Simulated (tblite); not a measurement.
# Frequency calculation, with input and output: C7H13Ga

- system: C7H13Ga, SMILES CCC[C]([GaH2])=C1CC1
- method: GFN2-xTB harmonic vibrations, gas phase (tblite 0.8.0)

It belongs to a series of runs on one base structure; here: H on C replaced by nPr.

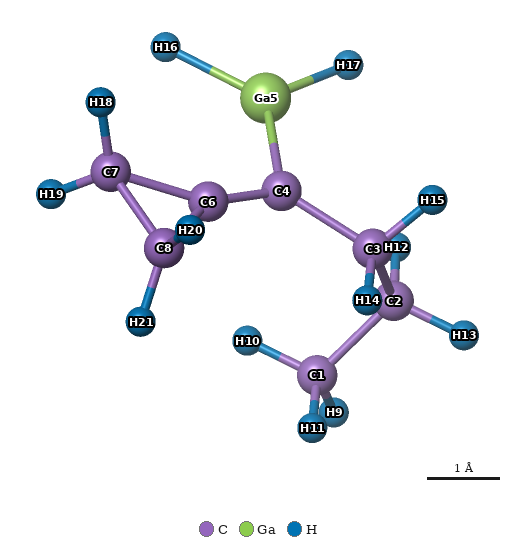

Fig. 1: The structure (ball-and-stick view, seen at a tilt; atoms are numbered from 1 in the order of the input). Sticks mark near contacts. Bond lengths as drawn: C–C 1.32 to 1.53 Å, C–Ga 2.01 Å, C–H 1.08 to 1.10 Å and Ga–H 1.58 to 1.59 Å.

**Input file**
```
{"job": {"kind": "ir", "xc": "GFN2-xTB", "basis": "xTB"}, "charge": 0, "multiplicity": 1}
C     -2.289509    -0.479623     0.488131
C     -1.997287     0.293859    -0.790500
C     -0.607035    -0.027531    -1.342788
C      0.458130     0.441456    -0.379421
Ga     0.437851     2.343034     0.281929
C      1.379831    -0.360297     0.113118
C      2.549649    -0.512771     0.990079
C      2.000063    -1.687323     0.199532
H     -3.287204    -0.253391     0.857595
H     -1.565278    -0.213644     1.261082
H     -2.220930    -1.550655     0.309101
H     -2.045737     1.374329    -0.579538
H     -2.753019     0.060944    -1.543695
H     -0.511846    -1.101314    -1.528411
H     -0.478681     0.498450    -2.296292
H      1.435683     2.790438     1.426366
H     -0.464814     3.513521    -0.301796
H      3.494425    -0.087199     0.679161
H      2.404828    -0.507359     2.062096
H      2.571826    -2.049733    -0.643844
H      1.480132    -2.468249     0.737623
```

The first line tells a small driver script what to run in tblite; the rest is the geometry in Å.

Machine: 1 CPU thread, shared host.

Command:
```bash
OMP_NUM_THREADS=1 python <driver script> task.json out
```

**Output**
```
mode    cm-1     km/mol
  1      12.3      0.19
  2      70.8      0.22
  3      86.5      0.13
  4     125.9      1.08
  5     145.2      0.05
  6     150.8      1.12
  7     199.6      0.31
  8     243.1      0.40
  9     287.6      6.98
 10     321.5     10.12
 11     344.4      6.45
 12     384.8    103.51
 13     419.0    159.28
 14     476.2     45.43
 15     532.8     16.06
 16     701.1    502.04
 17     777.7      1.17
 18     812.2      3.12
 19     814.1      9.41
 20     855.4      2.94
 21     913.4      0.29
 22     929.1      2.77
 23     999.2      9.25
 24    1011.4     13.50
 25    1022.5      0.09
 26    1049.4      2.10
 27    1058.2      1.38
 28    1082.0      2.92
 29    1111.0      1.66
 30    1122.7      3.32
 31    1127.7      0.02
 32    1188.2      4.25
 33    1215.1      2.19
 34    1243.7      1.48
 35    1310.5      2.46
 36    1335.1      1.74
 37    1410.3      4.42
 38    1419.8      0.33
 39    1442.9      0.66
 40    1459.3      2.79
 41    1466.3      3.90
 42    1495.6      0.61
 43    1498.2      3.03
 44    1516.7    409.80
 45    1581.9    737.69
 46    1827.5     35.71
 47    2853.2     55.11
 48    2912.7     38.38
 49    2950.9     52.56
 50    2970.5      2.00
 51    2980.8    101.84
 52    3030.7     33.67
 53    3035.5     32.28
 54    3055.0      6.12
 55    3056.2     17.78
 56    3062.2     34.73
 57    3072.9     46.15
```

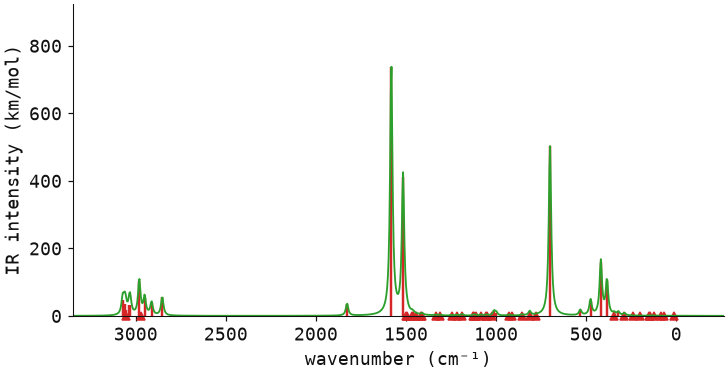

Fig. 2: Harmonic infrared spectrum, unscaled: sticks (degenerate modes added up, dark ones marked on the axis) with a Lorentzian envelope of 16 cm⁻¹ full width, scaled to the tallest stick. 57 modes from 12 to 3073 cm⁻¹, none imaginary. The strongest line is at 1582 cm⁻¹ (738 km/mol).

**Key numbers**

| quantity | value |
| --- | --- |
| outcome | converged |
| total energy | −618.3221 eV |
| zero-point energy | 105.1870 kcal/mol |
| wall time | 0.89 s |
| peak memory | 0.18 GiB |

Hardware used: one thread of Arm Neoverse V1. The machine was shared with other jobs.
